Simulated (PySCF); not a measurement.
C4H9ClGeO (SMILES CO/C(=C/Cl)[CH2][GeH3])

| atom | x (Å) | y (Å) | z (Å) |
| --- | --- | --- | --- |
| C | -2.0298 | -0.6596 | -0.5333 |
| O | -0.6439 | -0.5195 | -0.3366 |
| C | -0.1668 | 0.5981 | 0.2763 |
| C | -0.9200 | 1.6028 | 0.7156 |
| Cl | -0.1934 | 2.9716 | 1.4804 |
| C | 1.3193 | 0.5344 | 0.3834 |
| Ge | 1.9398 | -1.1737 | -0.3894 |
| H | -2.1659 | -1.6238 | -1.0191 |
| H | -2.4182 | 0.1341 | -1.1778 |
| H | -2.5654 | -0.6507 | 0.4204 |
| H | -1.9913 | 1.6683 | 0.6474 |
| H | 1.6214 | 0.6242 | 1.4284 |
| H | 1.7654 | 1.3827 | -0.1392 |
| H | 1.3877 | -2.3521 | 0.3358 |
| H | 1.6190 | -1.2895 | -1.8399 |
| H | 3.4347 | -1.2384 | -0.2639 |

Geometry: GFN2-xTB.

Method: B3LYP/def2-SVPD, SCF density, gas phase in PySCF 2.14.0.

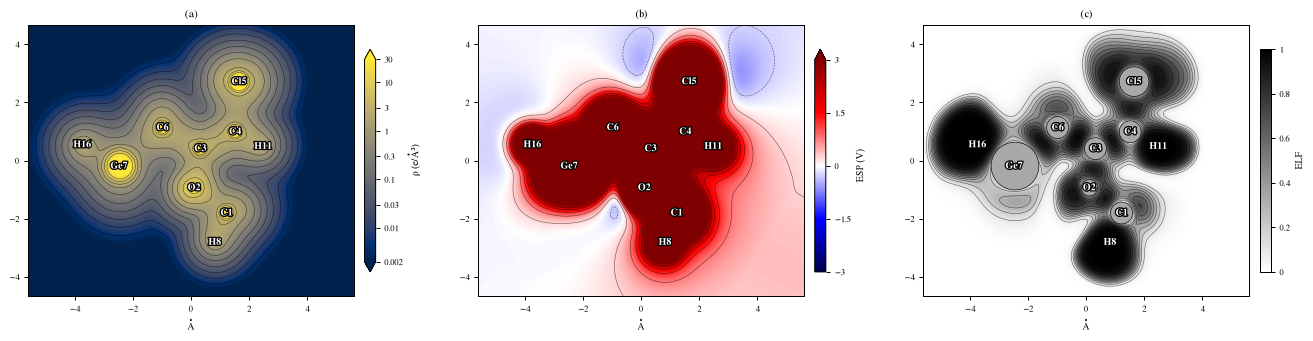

Figure 1. (a) total electron density; (b) electrostatic potential; (c) ELF on the plane of atoms C6, Ge7 and H16. Grey discs cover the atomic cores in the ELF map.

### Describe what can be read from this map.

The plane passes through C, O, Cl, Ge and H nuclei. C–C (1.33 Å): the density is about 2.3 e/Å³ at the midpoint; the ELF peaks at about 0.95 between the atoms; a short, multiple covalent bond. C–O (1.36 Å): the density is about 2.3 e/Å³ at the midpoint, with its minimum of 1.9 e/Å³ about 0.5 Å from C; the ELF peaks at about 0.90 between the atoms, as expected for a shared but strongly polarised pair. C–Cl (1.73 Å): the density is about 1.4 e/Å³ at the midpoint; the ELF peaks at about 0.90 between the atoms, as expected for a shared electron pair. C–Ge (1.97 Å): ρ at the midpoint is about 0.86 e/Å³; the ELF peaks at about 0.95 in the valence shell of C, 0.7 Å from its nucleus, and is about 0.70 at the midpoint. C–H (1.08 Å): ρ at the midpoint is about 2.1 e/Å³; the ELF climbs to about 1 towards the hydrogen, as it does in any bond to H; an ordinary covalent bond to hydrogen. The ELF also peaks beside Cl5, away from the bonds: lone-pair regions. In this plane, outside the dense part of the molecule, the potential is most negative (−0.6 V) near Cl5.

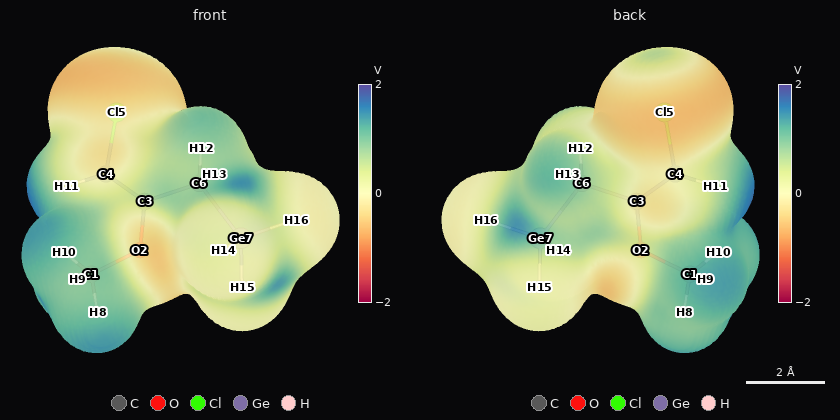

Figure 2. The electrostatic potential painted on the density surface at 0.004 e/bohr³, seen from the front and from behind; red is negative and blue positive.

### Where is the surface potential most negative and most positive?

The most negative region (about −0.6 V) lies over Cl5, the most positive (about +1.7 V) over H11. Cl5 shows a σ-hole: about +0.6 V at the tip opposite its bond, against about −0.3 V on its flanks.

### What dipole moment does the calculation give?

Its dipole moment is 2.19 D.

The TDDFT B3LYP/def2-SVPD run behind this (16 atoms in its input) took 1.7 min (wall time) on one thread of Arm Neoverse V1, with a peak memory of 0.9 GiB. The host was shared with other jobs.
